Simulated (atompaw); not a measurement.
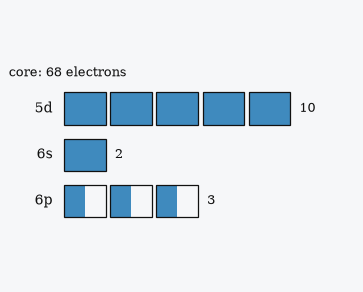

Fig. 1: The valence shells of the reference configuration: a box for each of the 2l + 1 orbitals, shaded by the share of the shell that is filled, with the electron count at the right.

Bi: pseudopotential generation

- system: bismuth (Bi, Z = 83), core [Xe] 4f14, reference valence 5d10 6s2 6p3, valence charge 15.
- method: PAW (atompaw) potential, PBEsol, scalar-relativistic, made with atompaw 4.2.0.5

Input:
```
Bi 83
GGA-PBESOL scalarrelativistic loggrid 2001 logderivrange -4 5 226
6 6 5 4 0 0
6 1 3
0 0 0
c
c
c
c
c
v
c
c
c
c
v
c
c
v
c
2
2.65 2.10 2.65 1.90
y
0.8
n
y
6.81
n
y
-1.25
n
custom polynom2 7 10 vanderbiltortho gaussian
bessel
1.70
2.65
2.65
2.65
2.65
2.35
```

The lines that ask for output files, and the closing END, are left off the end of the input.

Hardware: 1 CPU thread, shared host.

Launched with:
```bash
atompaw < Bi.input > Bi.log
```

The program's output:
```
 Completed calculations for Bi (AE)

 Exchange-correlation type: GGA, Perdew-Burke-Ernzerhof modified (PBEsol)

 Radial integration grid is logarithmic
 r0 =   8.3003918E-05 h =   6.8893252E-03   n =      2001 rmax =   8.0000000E+01

 Scalar relativistic calculation

 AEatom converged in  35 iterations
   nz     =  83.00
   delta  =       2.763954085264E-15

 All Electron Orbital energies:
  n  l      occupancy      energy
  1  0      2.0000000E+00 -6.6632342E+03
  2  0      2.0000000E+00 -1.1972118E+03
  3  0      2.0000000E+00 -2.8897874E+02
  4  0      2.0000000E+00 -6.6301285E+01
  5  0      2.0000000E+00 -1.1598593E+01
  6  0      2.0000000E+00 -1.0683184E+00
  2  1      6.0000000E+00 -1.0239933E+03
  3  1      6.0000000E+00 -2.3950830E+02
  4  1      6.0000000E+00 -5.0095773E+01
  5  1      6.0000000E+00 -7.0429552E+00
  6  1      3.0000000E+00 -3.3791162E-01
  3  2      1.0000000E+01 -1.8987037E+02
  4  2      1.0000000E+01 -3.1594851E+01
  5  2      1.0000000E+01 -1.9889221E+00
  4  3      1.4000000E+01 -1.1218333E+01

 Total energy
   Total                    :   -43050.13985397209035

 ---
 Completed calculations for Bi (SC)

 Exchange-correlation type: GGA, Perdew-Burke-Ernzerhof modified (PBEsol)

 Radial integration grid is logarithmic
 r0 =   8.3003918E-05 h =   6.8893252E-03   n =      2001 rmax =   8.0000000E+01

 Scalar relativistic calculation

 SCatom converged in   4 iterations
   nz     =  83.00
   delta  =       1.478893612757E-16

 Valence Electron Orbital energies:
  n  l      occupancy      energy
   6  0      2.0000000E+00 -1.0683184E+00
   6  1      3.0000000E+00 -3.3791162E-01
   5  2      1.0000000E+01 -1.9889221E+00

 Total energy
   Total                    :   -43050.13985397886427
   Valence                  :     -894.71231891217440

 PAW parameters:
       lmax =            2
         rc =    2.6609144077934741
        irc =         1507
   rc_shape =    2.1052296014839333
    rc_vloc =    2.6609144077934741
    rc_core =    1.9116562069202252
   Vloc: truncated form - Vps(r)=A.sin(qr)/r for r<rc
   Projector type: improved polynomial pseudization + Vanderbilt ortho.
   Gaussian compensation charge shape with gausstol =   1.0000E-04

 Number of basis functions     6
 No.   n  nodes  l      Energy         Cp coeff         Occ
  1    6    5    0   -0.1068318E+01 -0.1673681E+01  0.2000000E+01
  2  999    6    0    0.8000000E+00  0.1004057E+01  0.0000000E+00
  3    6    4    1   -0.3379116E+00  0.1687809E+02  0.3000000E+01
  4  999    5    1    0.6810000E+01  0.8173970E-01  0.0000000E+00
  5    5    2    2   -0.1988922E+01 -0.1323099E+01  0.1000000E+02
  6  999    3    2   -0.1250000E+01 -0.2217392E+01  0.0000000E+00

 Eigenvalues of overlap operator (in the basis of projectors):
    1        7.24273544E-01
    2        1.41103193E+00
    3        8.78560759E+00
    4        2.14627314E+02
    5        7.25051694E+02
    6        5.12288037E+03

 Orbital leakage outside PAW augmentation regions
   orb  is_core?  %out_of_sphere
   1 0    T           0.00
   2 0    T           0.00
   3 0    T           0.00
   4 0    T           0.00
   5 0    T           0.00
   6 0    F          22.82
   2 1    T           0.00
   3 1    T          -0.00
   4 1    T           0.00
   5 1    T           0.02
   6 1    F          57.51
   3 2    T           0.00
   4 2    T           0.00
   5 2    F           1.16
   4 3    T           0.00

 Summary of PAW energies
   Total valence energy     :   -894.71236028820738
   Smooth energy            :     28.88314797165555
   One center               :   -923.59550825986298
   Smooth kinetic           :      6.13156505566807
   Vloc energy              :      2.60342683060403
   Smooth exch-corr         :     -3.99272150987315
   One-center xc            :   -773.73192493985505
```

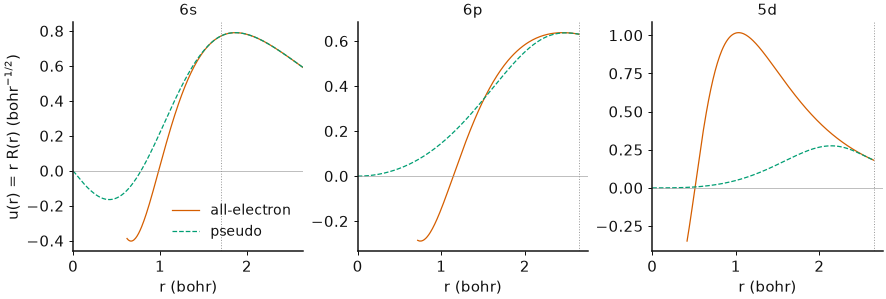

Fig. 2: All-electron valence functions (solid) with their pseudo partners (dashed). Dotted lines mark the matching radii. The innermost oscillations of some all-electron curves aren't drawn. Pseudo-waves: 6s has a node at about 0.8 bohr; 6p has no node; 5d has no node. The node in 6s is a flaw: the lowest valence state of a channel should be nodeless.

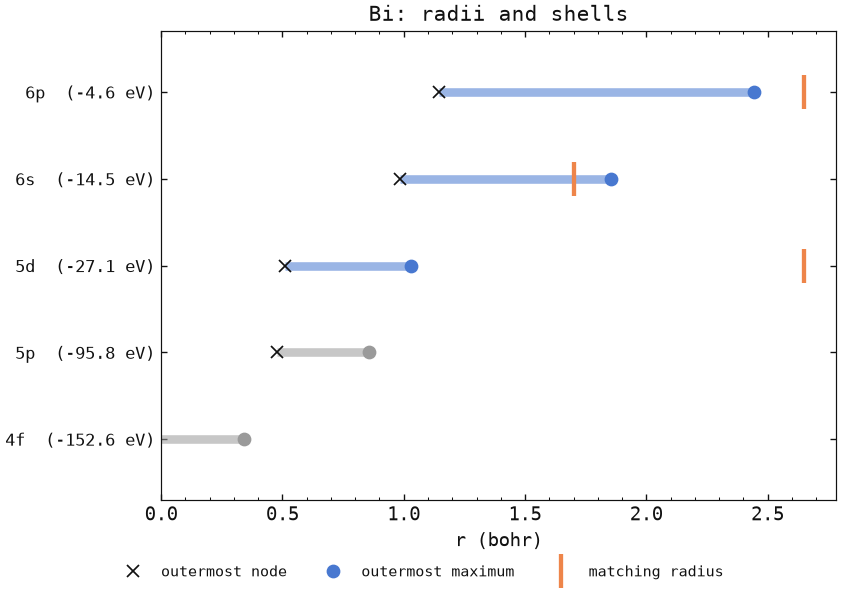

Fig. 3: Outer shells of the all-electron reference atom: each bar runs from the outermost node (or the nucleus) to the outermost maximum of u(r); the tick is the radius chosen for the pseudo-wave. Shells without a tick have no pseudo-wave of their own. Levels, nodes and maxima are from ld1.x, scalar-relativistic.

- Radii against the shells: 5d: 2.65 bohr, outside the maximum; 6s: 1.70 bohr, between node and maximum; 6p: 2.65 bohr, outside the maximum.

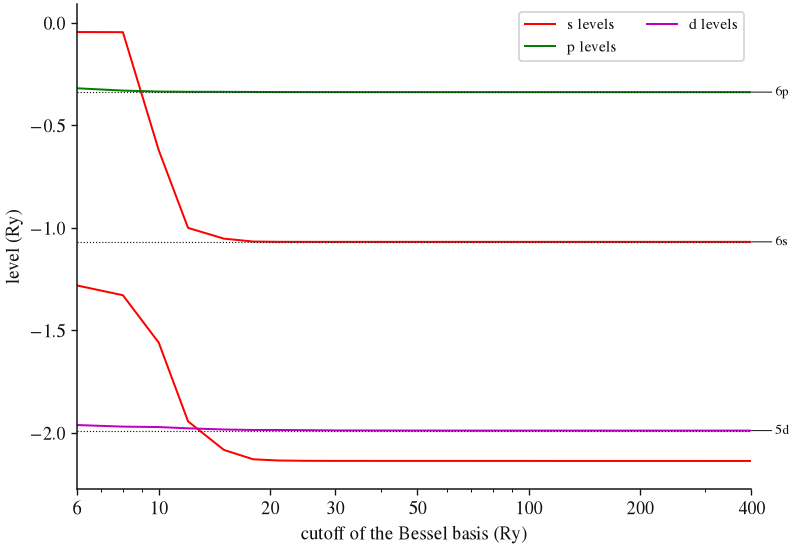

Fig. 4: The pseudo-atom Hamiltonian at the reference potential is diagonalised in spherical Bessel functions (20 bohr box) up to the cutoff. Curves: the lowest levels of each channel that holds a bound state. Dotted lines: the all-electron valence levels.

- Ghost states: ghost state below the valence levels: s at -29.1 eV. A ghost is a state of the pseudo-atom that lies below a valence level of its channel, or is bound in a channel without one, and matches no all-electron valence level; bound levels above the valence ones can be real empty states. In Ry: s -2.14.
- All-electron valence levels: 6s: -1.07 Ry; 6p: -0.34 Ry; 5d: -1.99 Ry.
- Onset of the ghost: the lowest s curve lies clearly below the lowest valence level of its channel already at the lowest cutoff, 6 Ry, and ends at -2.14 Ry.

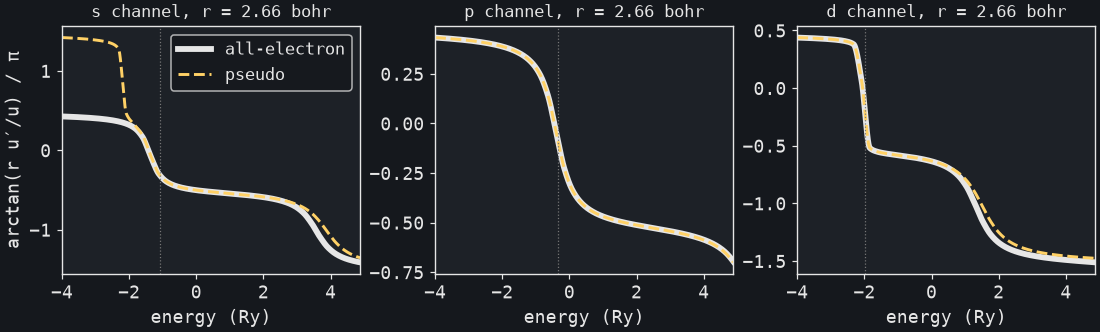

Fig. 5: Unwrapped phase arctan(r u′/u) in units of π against energy, all-electron (solid) and pseudo (dashed); the pseudo phase is matched to the all-electron one at the reference energy. Here u = r R(r). A near-vertical step is a level narrower than the spacing of the points behind the curves. The dotted line marks the reference energy of the channel.

- Ghost states: Going away from the reference energies, the phases part by more than π/2 in: s at about -2.2 Ry (below its reference energy, pseudo phase higher, at the flagged ghost). Such a step is either a state that only one of the two atoms has or an ordinary level shifted in energy. The separate test gives: ghost state below the valence levels: s at -29.1 eV.
- Range over which the phases agree within 0.05 rad: s: between about -1.4 and 2.6 Ry; p: over the whole range drawn; d: up to about 0.6 Ry.

Results in brief:

- outcome: generated, with a ghost state
- cutoffs needed: 30 Ry and 70 Ry (the cutoffs, on a coarse ladder, from which the occupation-weighted sum of valence levels, in a spherical-Bessel basis at the reference potential, stays within 10 and 1 mRy of its value at 400 Ry); ghost states and empty shells don't enter this sum
- ghost test: ghost state below the valence levels: s at -29.1 eV (spherical-Bessel basis up to 400 Ry, 20 bohr box)
- lowest eigenvalue of the overlap operator S in a Bessel basis (separate test): 0.29 (s channel)
- overlap eigenvalues printed by atompaw (projector basis): 0.724, 1.41, 8.79, 215, 725, 5.12e+03
- share of each valence orbital outside the PAW sphere: 6s 23 %, 6p 58 %, 5d 1 %
- range over which the phases arctan(r u′/u) at the test radius agree within 0.05 rad (a looser test near the poles than one of phase shifts): s: between about -1.4 and 2.6 Ry; p: over the whole range computed; d: up to about 0.6 Ry
- valence energy, all-electron and PAW: −894.7123 and −894.7124 Ry
- wall time: 16 s

Remarks:

The potential has a bound ghost state, so it can't be used as it stands.
